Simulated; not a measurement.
**ScAs5: one candidate of a structure search**

Aim: relax a trial structure of ScAs5 and see where it ends.

Computed with an electronic-structure code (DFT PBE, scalar-relativistic, plane waves, PAW, unless a step's input says otherwise).

### 1 The structure to begin with

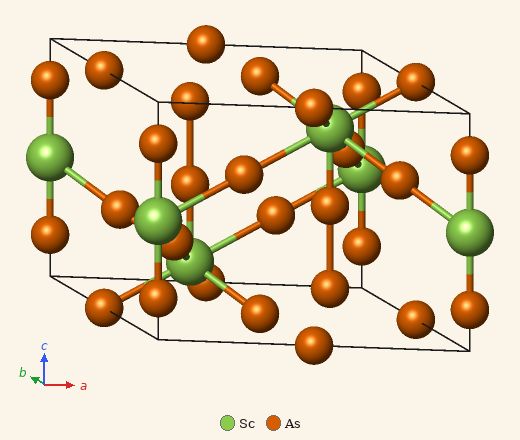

Start, viewed slightly off an axis; scandium green, arsenic orange. Atoms on the faces are drawn again on the opposite ones. The cell drawn here is the conventional one.

As a file:

```
CELL_PARAMETERS angstrom
4.35259 2.51297 2.22972
-4.35259 2.51297 2.22972
0.00000 -5.02594 2.22972
ATOMIC_POSITIONS crystal
Sc 0.50000 0.50000 0.50000
As 0.17486 0.17486 0.17486
As 0.82514 0.82514 0.82514
As 0.50000 0.00000 0.50000
As 0.50000 0.50000 0.00000
As 0.00000 0.50000 0.50000
```

Recipe of the guess: random cell by space group and Wyckoff sites (R-3m, No. 166). Lengths come from tabulated atomic sizes and are only a guess.

### 2 A first look at the guess

input.yaml reads:

```yaml
crystal:
  lattice:
    - [4.35259088, 2.51296952, 2.22971559]
    - [-4.35259088, 2.51296952, 2.22971559]
    - [0.0, -5.02593904, 2.22971559]
  atoms:
    - { symbol: Sc, position: [0.5, 0.5, 0.5] }
    - { symbol: As, position: [0.17486407, 0.17486407, 0.17486407] }
    - { symbol: As, position: [0.82513593, 0.82513593, 0.82513593] }
    - { symbol: As, position: [0.5, 0.0, 0.5] }
    - { symbol: As, position: [0.5, 0.5, 0.0] }
    - { symbol: As, position: [0.0, 0.5, 0.5] }
basis:
  ecutwfc: 420
kpoints:
  mp_grid: { grid: [3, 3, 3] }
hamiltonian:
  xc: pbe
scf:
  occupations: { method: gaussian, width: 0.1 }
  lower_state_search: "off"
output:
  forces: true
  stress: true
  eigenvalues: true
```

Launch:

```console
> dft run input.yaml --threads 1 --pin off --max-ram 2560MiB --backend cpu --events-out ev --progress --plain --runs-dir out
```

The program printed, cut to the lines that bear on the results:

```text
Warning: RAYON_NUM_THREADS=1 ignored (pool sized by the plan → 1); use --threads N
[...]
Pseudopotentials: kind: paw
Pseudopotential: Sc, paw, valence charge 11, recommended cutoff 420 eV (normal), Sc.paw
Pseudopotential: As, paw, valence charge 15, recommended cutoff 420 eV (normal), As.paw
Functional definition: PBE
[...]
Crystal: 6 atoms, lattice volume = 146.331 Å³
Basis set: ecut = 420 eV, 2881 PW (Γ), exchange–correlation on 80×80×80 points (8 copies of the dense FFT grid, shifted against one another)
Bands: 52, of which v1, the nominal top of the filled ones, is band 43 counted from 1 (42 counted from 0)
Symmetry: 12 space group operations
Space group: R-3m (ITA 166), of the structure as read, at distance tolerance 5.3e-5 Å
[...]
SCF converged after 7 iterations
Free energy (F): -26413.703334 eV
[...]
E sigma→0 (E₀):  -26413.691323 eV
Entropy (-TS):   -0.024021 eV (-4.003 meV/atom)
Fermi energy:    8.566732 eV
[...]
--- Forces (eV/Å), atoms counted from 1 ---
  atom   1  Sc     0.00000000    -0.00000000     0.00000000
  atom   2  As    -0.00000000    -0.00000000    -5.68764956
  atom   3  As     0.00000000     0.00000000     5.68764956
  atom   4  As     0.00000000     0.00000000    -0.00000000
  atom   5  As    -0.00000000     0.00000000     0.00000000
  atom   6  As     0.00000000    -0.00000000     0.00000000
[...]
--- Stress (GPa, compression-positive) ---
       -0.304670      -0.000000       0.000000
       -0.000000      -0.304670       0.000000
        0.000000      -0.000000      26.180283
  P = ⅓ Tr σ = 8.5236 GPa (85.236 kbar)
--- Band table (eV; the first three rows and the last of 6) ---
[...]
```

It took 3.9 s on 1 thread of Arm Neoverse V1, shared host; peak memory 0.39 GiB.

Read-out: pressure 8.5 GPa, largest force 5.69 eV/Å, gap on this mesh none (metal). A guess like this is first relaxed loosely on the coarse mesh.

[end of part 1 of 4]
